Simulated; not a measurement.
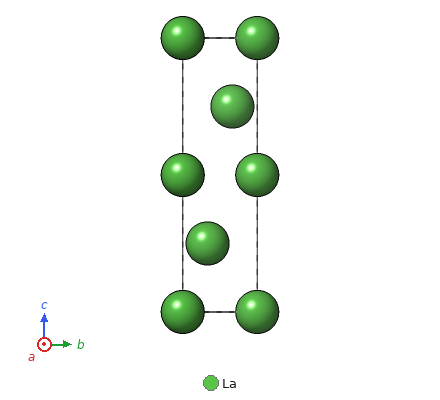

La (P6_3/mmc, No. 194): the input geometry of a calculation.

```cif
data_structure
_symmetry_space_group_name_H-M 'P 1'
_symmetry_Int_Tables_number 1
_cell_length_a 3.7872
_cell_length_b 3.7872
_cell_length_c 12.0621
_cell_angle_alpha 90.000
_cell_angle_beta 90.000
_cell_angle_gamma 120.000
_cell_volume 149.82
loop_
_atom_site_label
_atom_site_type_symbol
_atom_site_fract_x
_atom_site_fract_y
_atom_site_fract_z
_atom_site_occupancy
La1 La 0.00000 0.00000 0.00000 1
La2 La 0.00000 0.00000 0.50000 1
La3 La 0.33333 0.66667 0.75000 1
La4 La 0.66667 0.33333 0.25000 1
```

Question: What will a HAADF-like image along [100] show? Simulated incoherent Z contrast: every atom adds Z^1.7 spread by a probe of 1.30 Å full width; channelling and multiple scattering are left out. Shot noise was added.

Answer: The columns repeat on a rectangular net of 3.28 × 12.06 Å (plane group p2mg). All columns are alike (La). The shortest distance between visible columns is 3.21 Å in projection. Along the beam the structure repeats every 3.79 Å (by the cell; the image doesn't show it).

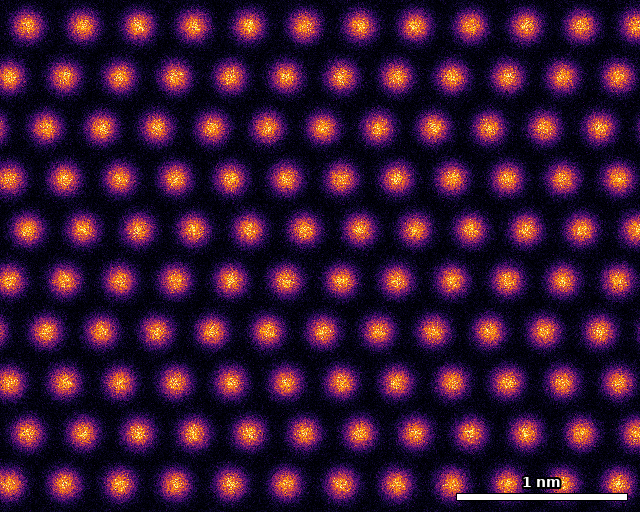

The simulated image.

The run behind this (4 atoms in its input) needed 33 s of wall time on one thread (processor not recorded). The program was a development build.
